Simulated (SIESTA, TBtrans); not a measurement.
# Green-function transport: phenylene between adatoms on two Au(111) faces, 3 x 3 cell, part 2 of 2

Aim: how much does the transmission of phenylene between adatoms on two Au(111) faces, 3 x 3 cell hang on the level of theory, and what does each level cost? The current runs along the third cell vector; the first and last atoms are layers of the leads.

SIESTA 5.4.2 and TBtrans 5.4.2; PBE, numerical atomic orbitals (DZP), PseudoDojo norm-conserving files converted to PSML; other levels are named step by step (the session's first sound run).

So far. Step 2 (The electrode): SIESTA lists orbital radii in bohr. The longest on the lead's atoms, 6.13 bohr, is 3.24 Å, so two such orbitals overlap up to 6.49 Å; the nearest atoms of layers two apart are 9.78 Å apart. The projectors of the pseudopotentials let the Hamiltonian reach a little farther than the overlap. Step 3 (Self-consistent junction, 0 V, case PBE, DZP): This run is periodic; the leads' self-energies come in only at the next step.

### 4. T(E) at 0 V, case PBE, DZP

This step: PBE, numerical atomic orbitals (DZP), PseudoDojo norm-conserving files converted to PSML; Hamiltonian of the periodic cell between leads' self-energies (TBtrans 5.4.2).

T(E) comes from the Green function of the saved Hamiltonian with both leads attached, energy by energy.

File TBT.fdf:

```
TS.Voltage 0 eV
TBT.HS DEV.TSHS
%block TBT.k
  4 0 0 0.0
  0 4 0 0.0
  0 0 1 0.0
%endblock TBT.k
%block TBT.Contour.line
  from -1.02 eV to 1.02 eV
  delta 0.04 eV
  method mid-rule
%endblock TBT.Contour.line
TBT.T.Bulk true
TBT.DOS.Gf true
TBT.T.Eig 3
TBT.Elecs.Eta 0.0001 eV
%include DEV.fdf
```

Started as:

```sh
OMP_NUM_THREADS=1 mpirun -n 4 tbtrans TBT.fdf > dzp.tbt0.out
```

Log:

```text
[set-up: chosen lines alone; mixer, timer, moment and ruler lines and repeats of a warning are left out throughout]
                           *  WELCOME TO TBtrans  *
reinit: Reading from file TBT.fdf
reinit: System Label: DEV
tbt: Number of transport k-points = 10
tbt: Electronic temperature (reference)             =  300.0000 K
tbt: No applied bias
tbt:           >> Electrodes <<
tbt: >> Left
tbt:   Chemical shift                               =    0.000000 eV
tbt:   Electronic temperature                       =  300.000000 K
tbt:   Electrode self-energy imaginary Eta          =  0.1000E-03 eV
tbt: >> Right
tbt:   Chemical shift                               =    0.000000 eV
tbt:   Electronic temperature                       =  300.000000 K
tbt:   Electrode self-energy imaginary Eta          =  0.1000E-03 eV
ts:              >> TBtrans contour <<
 Left principal cell is perfect!
 Right principal cell is perfect!
Region (30): [A]-device
  [ 28 -- 57 ]
  [ 1 -- 27 ]
  [ 28 -- 33 ]
  [ 58 -- 84 ]
  [ 40 -- 57 ]
Region (3): [TRI] device region
tbt: [memory] sum of electrode and sparse: 52.246 MB
tbt: Estimated file size of DEV.TBT.nc: 2.951 MB
[...]
Currents (ensure entire Fermi function window):
Left -> Right, V [V] / I [A]:  0.00000     V /  0.00000     A
Left -> Right, V [V] / P [W]:  0.00000     V /  0.00000     W
```

It took 29 min on 4 MPI ranks of Arm Neoverse V1, shared host; peak memory 0.64 GiB.

This step gave:

- transmission at the Fermi level: 0.1951
- open channels of the lead: 7.685
- conductance: 0.1904 G₀
- thermopower: 17.79 μV/K

One spin. The transmission by energy, zero at the Fermi level:

| energy (eV) | transmission |
| --- | --- |
| -1.000 | 1.56 |
| -0.960 | 1.76 |
| -0.840 | 1.17 |
| -0.680 | 0.750 |
| -0.520 | 0.542 |
| -0.400 | 0.428 |
| -0.240 | 0.316 |
| -0.080 | 0.226 |
| 0.000 | 0.195 |
| 0.080 | 0.152 |
| 0.240 | 0.0949 |
| 0.400 | 0.0828 |
| 0.480 | 0.255 |
| 0.520 | 0.204 |
| 0.680 | 0.0322 |
| 0.840 | 0.0262 |
| 1.000 | 0.0221 |

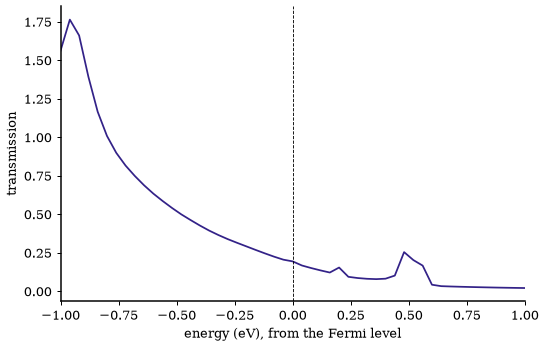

Transmission against energy.

At the mean Fermi level; k in fractions of b1, b2. Transmission by k:

| k1 | k2 | weight | t |
| --- | --- | --- | --- |
| -0.25 | -2.69e-17 | 0.125 | 0.1588 |
| 0 | 0 | 0.0625 | 0.1787 |
| 0.5 | 5.37e-17 | 0.0625 | 0.2274 |
| -0.25 | 0.25 | 0.125 | 0.2136 |
| 0 | 0.25 | 0.125 | 0.1588 |
| 0.25 | 0.25 | 0.125 | 0.1596 |
| 0.5 | 0.25 | 0.125 | 0.2191 |
| -0.25 | 0.5 | 0.125 | 0.2192 |
| 0 | 0.5 | 0.0625 | 0.2274 |
| 0.5 | 0.5 | 0.0625 | 0.2307 |

One spin. The open channels of the lead by energy, zero at the Fermi level:

| energy (eV) | open channels of the lead |
| --- | --- |
| -1.000 | 5.69 |
| -0.800 | 5.69 |
| -0.600 | 5.81 |
| -0.400 | 6.56 |
| -0.200 | 7.68 |
| 0.000 | 7.68 |
| 0.200 | 7.68 |
| 0.400 | 7.31 |
| 0.600 | 7.31 |
| 0.800 | 7.31 |
| 1.000 | 7.31 |

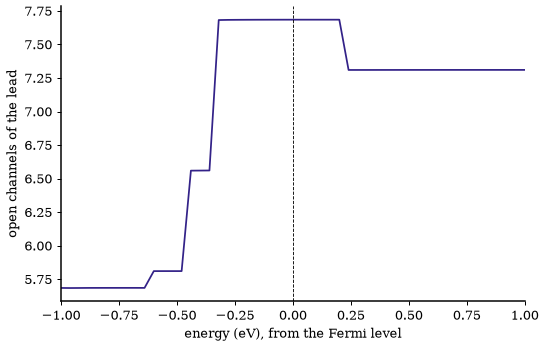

Open channels of the lead against energy.

The eigenchannel transmission by energy, zero at the Fermi level:

| energy (eV) | channel 1 | channel 2 | channel 3 |
| --- | --- | --- | --- |
| -1.000 | 0.835 | 0.729 | 2.0e-4 |
| -0.800 | 0.733 | 0.277 | 1.7e-4 |
| -0.600 | 0.569 | 0.0658 | 1.6e-4 |
| -0.400 | 0.399 | 0.0292 | 1.6e-4 |
| -0.200 | 0.274 | 0.0189 | 1.8e-4 |
| 0.000 | 0.181 | 0.0143 | 2.0e-4 |
| 0.200 | 0.144 | 0.0111 | 2.1e-4 |
| 0.400 | 0.0733 | 0.00927 | 2.2e-4 |
| 0.600 | 0.0370 | 0.00643 | 1.7e-4 |
| 0.800 | 0.0214 | 0.00596 | 2.2e-4 |
| 1.000 | 0.0159 | 0.00596 | 2.6e-4 |

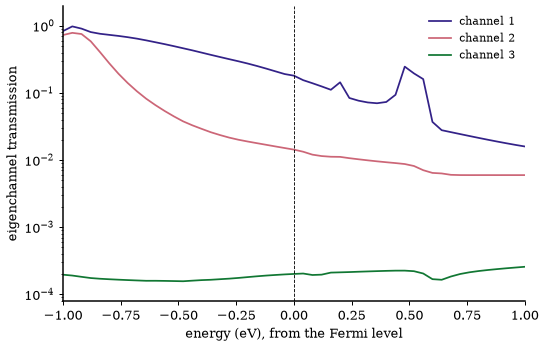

Eigenchannel transmission, plotted against energy.

The conductance is 0.190 G0. The largest eigenchannels at the Fermi level pass 0.18 and 0.014 (means over the transverse mesh). The thermopower is positive, since T(E) falls through the Fermi level. By hand: With G0 = 2e²/h = 77.48 µS, G = 0.190 × 77.48 µS = 14.8 µS, a resistance of 67.8 kΩ a cell. Mott's formula S = −(π²k²T/3e) d ln T/dE has the factor 7.33 µV/K × eV at 300 K; T(−0.05 eV) = 0.2111 and T(+0.05 eV) = 0.1642 give a slope of -2.51 per eV and S ≈ 18.4 µV/K, against 17.8 from the full integral.

### 5. Self-consistent junction, 0 V, case basis SZP

This step: PBE, numerical atomic orbitals (SZP), PseudoDojo norm-conserving files converted to PSML; periodic run of the junction (SIESTA 5.4.2).

Changed here: basis SZP. A smaller basis is cheaper as a rule and a larger one more complete; the conductance shows what that is worth. The electrode was run again at this level first.

File DEV.fdf:

```
SystemLabel DEV
NumberOfAtoms 84
NumberOfSpecies 3
%block ChemicalSpeciesLabel
  1 79 Au
  2 6 C
  3 1 H
%endblock ChemicalSpeciesLabel
LatticeConstant 1.0 Ang
%block LatticeVectors
  8.845906 0.000000 0.000000
  4.422953 7.660779 0.000000
  0.000000 0.000000 28.096097
%endblock LatticeVectors
AtomicCoordinatesFormat Ang
%block AtomicCoordinatesAndAtomicSpecies
  0.000000 0.000000 1.203775 1
  1.474318 2.553593 1.203775 1
  2.948635 5.107186 1.203775 1
  2.948635 0.000000 1.203775 1
  4.422953 2.553593 1.203775 1
  5.897271 5.107186 1.203775 1
  5.897271 0.000000 1.203775 1
  7.371588 2.553593 1.203775 1
  8.845906 5.107186 1.203775 1
  1.474318 0.851198 3.611326 1
  2.948635 3.404791 3.611326 1
  4.422953 5.958384 3.611326 1
  4.422953 0.851198 3.611326 1
  5.897271 3.404791 3.611326 1
  7.371588 5.958384 3.611326 1
  7.371588 0.851198 3.611326 1
  8.845906 3.404791 3.611326 1
  10.320223 5.958384 3.611326 1
  2.948635 1.702395 6.018877 1
  4.422953 4.255988 6.018877 1
  5.897271 6.809581 6.018877 1
  5.897271 1.702395 6.018877 1
  7.371588 4.255988 6.018877 1
  8.845906 6.809581 6.018877 1
  8.845906 1.702395 6.018877 1
  10.320223 4.255988 6.018877 1
  11.794541 6.809581 6.018877 1
  4.422953 2.553593 8.185672 1
  4.422953 2.553593 10.245672 2
  6.284065 3.628138 10.399720 3
  2.561841 1.479048 10.399720 3
  5.469042 3.157571 10.943085 2
  3.376864 1.949616 10.943085 2
  5.469042 3.157570 12.337911 2
  3.376864 1.949616 12.337911 2
  6.284065 3.628138 12.881276 3
  2.561841 1.479048 12.881276 3
  4.422953 2.553593 13.035324 2
  4.422953 2.553593 15.095324 1
  1.474318 0.851198 17.262120 1
  2.948635 3.404791 17.262120 1
  4.422953 5.958384 17.262120 1
  4.422953 0.851198 17.262120 1
  5.897271 3.404791 17.262120 1
  7.371588 5.958384 17.262120 1
  7.371588 0.851198 17.262120 1
  8.845906 3.404791 17.262120 1
  10.320223 5.958384 17.262120 1
  2.948635 1.702395 19.669670 1
  4.422953 4.255988 19.669670 1
  5.897271 6.809581 19.669670 1
  5.897271 1.702395 19.669670 1
  7.371588 4.255988 19.669670 1
  8.845906 6.809581 19.669670 1
  8.845906 1.702395 19.669670 1
  10.320223 4.255988 19.669670 1
  11.794541 6.809581 19.669670 1
  0.000000 0.000000 22.077221 1
  1.474318 2.553593 22.077221 1
  2.948635 5.107186 22.077221 1
  2.948635 0.000000 22.077221 1
  4.422953 2.553593 22.077221 1
  5.897271 5.107186 22.077221 1
  5.897271 0.000000 22.077221 1
  7.371588 2.553593 22.077221 1
  8.845906 5.107186 22.077221 1
  1.474318 0.851198 24.484771 1
  2.948635 3.404791 24.484771 1
  4.422953 5.958384 24.484771 1
  4.422953 0.851198 24.484771 1
  5.897271 3.404791 24.484771 1
  7.371588 5.958384 24.484771 1
  7.371588 0.851198 24.484771 1
  8.845906 3.404791 24.484771 1
  10.320223 5.958384 24.484771 1
  2.948635 1.702395 26.892322 1
  4.422953 4.255988 26.892322 1
  5.897271 6.809581 26.892322 1
  5.897271 1.702395 26.892322 1
  7.371588 4.255988 26.892322 1
  8.845906 6.809581 26.892322 1
  8.845906 1.702395 26.892322 1
  10.320223 4.255988 26.892322 1
  11.794541 6.809581 26.892322 1
%endblock AtomicCoordinatesAndAtomicSpecies
XC.Functional GGA
XC.Authors PBE
PAO.BasisSize SZP
PAO.EnergyShift 0.01 Ry
PAO.SplitNorm 0.15
Mesh.Cutoff 300 Ry
ElectronicTemperature 300 K
Spin non-polarized
MaxSCFIterations 200
SCF.MustConverge true
SCF.DM.Tolerance 0.0001
SCF.H.Tolerance 0.001 eV
SCF.Mixer.Method Pulay
SCF.Mixer.Weight 0.05
SCF.Mixer.History 10
WriteMullikenPop 1
%block kgrid.MonkhorstPack
  4 0 0 0.0
  0 4 0 0.0
  0 0 2 0.0
%endblock kgrid.MonkhorstPack
%block TS.Elecs
  Left
  Right
%endblock TS.Elecs
%block TS.Elec.Left
  HS ELEC.TSHS
  chemical-potential Left
  semi-inf-direction -A3
  electrode-position 1
  bulk false
  Eta 0.0001 eV
  Out-of-core true
  tbt.Out-of-core false
%endblock TS.Elec.Left
%block TS.Elec.Right
  HS ELEC.TSHS
  chemical-potential Right
  semi-inf-direction +A3
  electrode-position end -1
  bulk false
  Eta 0.0001 eV
  Out-of-core true
  tbt.Out-of-core false
%endblock TS.Elec.Right
%block TS.ChemPots
  Left
  Right
%endblock TS.ChemPots
%block TS.ChemPot.Left
  mu V/2
  contour.eq
    begin
      C-Left
      T-Left
    end
%endblock TS.ChemPot.Left
%block TS.Contour.C-Left
  part circle
  from -130.0 eV + V/2 to -10 kT + V/2
  points 40
  method g-legendre
%endblock TS.Contour.C-Left
%block TS.Contour.T-Left
  part tail
  from prev to inf
  points 10
  method g-fermi
%endblock TS.Contour.T-Left
%block TS.ChemPot.Right
  mu -V/2
  contour.eq
    begin
      C-Right
      T-Right
    end
%endblock TS.ChemPot.Right
%block TS.Contour.C-Right
  part circle
  from -130.0 eV - V/2 to -10 kT - V/2
  points 40
  method g-legendre
%endblock TS.Contour.C-Right
%block TS.Contour.T-Right
  part tail
  from prev to inf
  points 10
  method g-fermi
%endblock TS.Contour.T-Right
TS.Elecs.Neglect.Principal true
TS.Contours.Eq.Pole 2.5 eV
%block TS.Contours.nEq
  neq
%endblock TS.Contours.nEq
%block TS.Contour.nEq.neq
  part line
  from -|V|/2 - 5 kT to |V|/2 + 5 kT
  delta 0.02 eV
  method mid-rule
%endblock TS.Contour.nEq.neq
SaveElectrostaticPotential true
DM.UseSaveDM true
SolutionMethod diagon
TS.HS.Save true
```

Started as:

```sh
OMP_NUM_THREADS=1 mpirun -n 4 siesta DEV.fdf > szp.scf0.out
```

Log:

```text
[...]
initatomlists: Number of atoms, orbitals, and projectors:     84  1032  1918
siesta: k-grid: Number of k-points = 23
Attempting to read DM from file... Failed...
InitMesh: MESH = 80 x 80 x 300 = 1920000
[...]
iscf     Eharris(eV)        E_KS(eV)     FreeEng(eV)     dDmax    Ef(eV) dHmax(eV)
[...]
scf:   20  -299317.301546  -299317.301564  -299317.362675  0.000178 -2.567717  0.003332
   scf:   21  -299317.301539  -299317.301553  -299317.362687  0.000091 -2.567998  0.001980
   scf:   22  -299317.301544  -299317.301549  -299317.362689  0.000030 -2.568178  0.001355
   scf:   23  -299317.301526  -299317.301538  -299317.362691  0.000043 -2.568300  0.000966
[...]
SCF Convergence by DM+H criterion
max |DM_out - DM_in|         :     0.0000430043
max |H_out - H_in|      (eV) :     0.0009664465
SCF cycle converged after 23 iterations
siesta:         Total = -299317.301538
siesta:         Fermi =      -2.568300
dhscf: Vacuum level (max, mean) =    3.129340    2.398291 eV
Job completed
```

Elapsed: 13 min, on 4 MPI ranks; peak memory 1.3 GiB.

This step gave:

```yaml
free_energy: -299317.3627 eV
fermi_energy: -2.568 eV
orbitals: 1032
```

The largest force on an atom between the electrode layers is 3.3 eV/Å, so this geometry lies far from its minimum at this level.

### 6. Transmission at zero bias, case basis SZP

This step: PBE, numerical atomic orbitals (SZP), PseudoDojo norm-conserving files converted to PSML; Hamiltonian of the periodic cell between leads' self-energies (TBtrans 5.4.2).

TBT.fdf is that of step 4.

Started as:

```sh
OMP_NUM_THREADS=1 mpirun -n 4 tbtrans TBT.fdf > szp.tbt0.out
```

Log:

```text
[set-up: chosen lines alone; mixer, timer, moment and ruler lines and repeats of a warning are left out throughout]
                           *  WELCOME TO TBtrans  *
reinit: Reading from file TBT.fdf
reinit: System Label: DEV
tbt: Number of transport k-points = 10
tbt: Electronic temperature (reference)             =  300.0000 K
tbt: No applied bias
tbt:           >> Electrodes <<
tbt: >> Left
tbt:   Chemical shift                               =    0.000000 eV
tbt:   Electronic temperature                       =  300.000000 K
[...]
tbt:   Electronic temperature                       =  300.000000 K
tbt:   Electrode self-energy imaginary Eta          =  0.1000E-03 eV
ts:              >> TBtrans contour <<
 Left principal cell is perfect!
 Right principal cell is perfect!
Region (30): [A]-device
  [ 28 -- 57 ]
  [ 1 -- 27 ]
  [ 28 -- 33 ]
  [ 58 -- 84 ]
  [ 40 -- 57 ]
Region (3): [TRI] device region
tbt: [memory] sum of electrode and sparse: 28.173 MB
tbt: Estimated file size of DEV.TBT.nc: 2.031 MB
[...]
Currents (ensure entire Fermi function window):
Left -> Right, V [V] / I [A]:  0.00000     V /  0.00000     A
Left -> Right, V [V] / P [W]:  0.00000     V /  0.00000     W
```

It took 9.7 min on 4 MPI ranks; peak memory 0.4 GiB.

Numbers from this step:

```
transmission at the Fermi level : 0.1149
conductance                     : 0.1189 G₀
```

One spin. Transmission against energy, zero at the Fermi level:

| energy (eV) | transmission |
| --- | --- |
| -1.000 | 0.964 |
| -0.880 | 0.845 |
| -0.760 | 0.726 |
| -0.640 | 0.578 |
| -0.520 | 0.436 |
| -0.400 | 0.318 |
| -0.280 | 0.231 |
| -0.160 | 0.164 |
| -0.040 | 0.117 |
| 0.000 | 0.115 |
| 0.040 | 0.140 |
| 0.160 | 0.0563 |
| 0.280 | 0.0493 |
| 0.400 | 0.0723 |
| 0.480 | 0.370 |
| 0.520 | 0.366 |
| 0.640 | 0.0175 |
| 0.760 | 0.0151 |
| 0.880 | 0.0137 |
| 1.000 | 0.0128 |

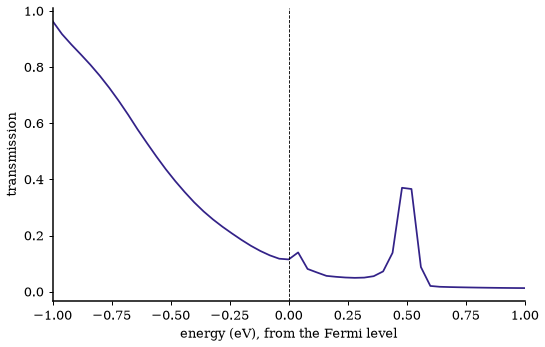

Transmission against energy.

The conductance is 0.119 G0, 0.62 times that of the case PBE, DZP. The largest eigenchannels at the Fermi level pass 0.11 and 0.0090 (means over the transverse mesh).

### 7. Levels compared

This step: transmission of one junction over levels of basis, functional and code, with cost (SIESTA post-processed).

The levels are set side by side. They share one geometry, unless a row names other leads, so they differ by the settings that each row names.

Times from shared hosts. Ladder, by row:

| level | program | T at E_F, sum over listed spins | conductance (G0) | r.m.s. of T(E) from the first row | core-minutes, all zero-bias steps |
| --- | --- | --- | --- | --- | --- |
| PBE, DZP | TBtrans | 0.1951 | 0.1904 | 0 | 268.6 |
| basis SZP | TBtrans | 0.1149 | 0.1189 | 0.2216 | 96.96 |

1e-10 stands for smaller values and for energies where a level's lead has no channel. Table of transmission by energy, zero at the Fermi level:

| energy (eV) | PBE, DZP | basis SZP |
| --- | --- | --- |
| -1.000 | 1.56 | 0.964 |
| -0.960 | 1.76 | 0.918 |
| -0.840 | 1.17 | 0.808 |
| -0.680 | 0.750 | 0.631 |
| -0.520 | 0.542 | 0.436 |
| -0.400 | 0.428 | 0.318 |
| -0.240 | 0.316 | 0.207 |
| -0.080 | 0.226 | 0.129 |
| 0.000 | 0.195 | 0.115 |
| 0.080 | 0.152 | 0.0810 |
| 0.240 | 0.0949 | 0.0505 |
| 0.400 | 0.0828 | 0.0723 |
| 0.480 | 0.255 | 0.370 |
| 0.520 | 0.204 | 0.366 |
| 0.680 | 0.0322 | 0.0165 |
| 0.840 | 0.0262 | 0.0141 |
| 1.000 | 0.0221 | 0.0128 |

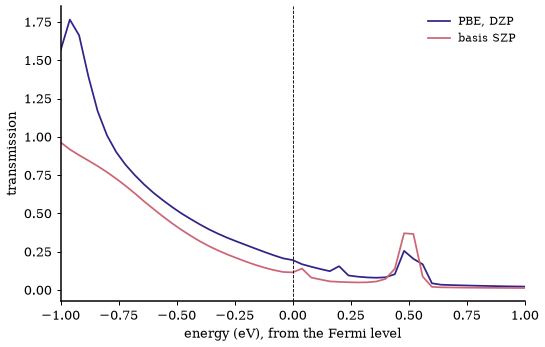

Transmission, plotted against energy.

### 8. Outcome

```
conductance, PBE, DZP  : 0.190 G₀
conductance, basis SZP : 0.119 G₀
```

In words: The conductance is 0.190 G0 by PBE, DZP and spans 0.119 (basis SZP) to 0.190 G0 (PBE, DZP) over the 2 levels of the ladder counted here; side tests aren't counted. So the choice matters moderately. Among rungs that give a conductance the cost spans 97 to 269 core-minutes on shared hosts, where costs within about 30 % count as alike and the number of cycles enters too; no other level comes within 10 % of the conductance by PBE, DZP. The geometry stands as built, unrelaxed; at zero bias the first case bears forces up to 1.6 eV/Å on atoms away from the electrode layers. Semilocal functionals misplace molecular levels, as a rule towards the Fermi level. The lower face lies in the electrode layer itself, so the junction's own Hamiltonian is kept there and the leads enter by their self-energies alone. In the case basis SZP T(E) doesn't run one way near the Fermi level; it lies from 0.081 to 0.14 within 0.08 eV. The transverse mesh and the energy step were not refined, so the conductance is not shown to be converged. Spin-orbit coupling is left out. Of the session's 7 records, 1 is not shown: repeated electrode runs and relaxations, cycles of the same form as earlier ones, some side tests of settings, or summaries that rest on unsound runs.

[Logs are printed without paths, hosts, clocks, repeated set-up lines and the standing remarks that a program may print on its own settings, such as how far it seeks lower states.]

[Hosts, paths, dates, database ids (printed as entryN), source tags and the programs' standing remarks are cut or masked in the printed files.]

[The hand estimate by Mott's formula is printed only where it lies within 25 % of the full integral.]
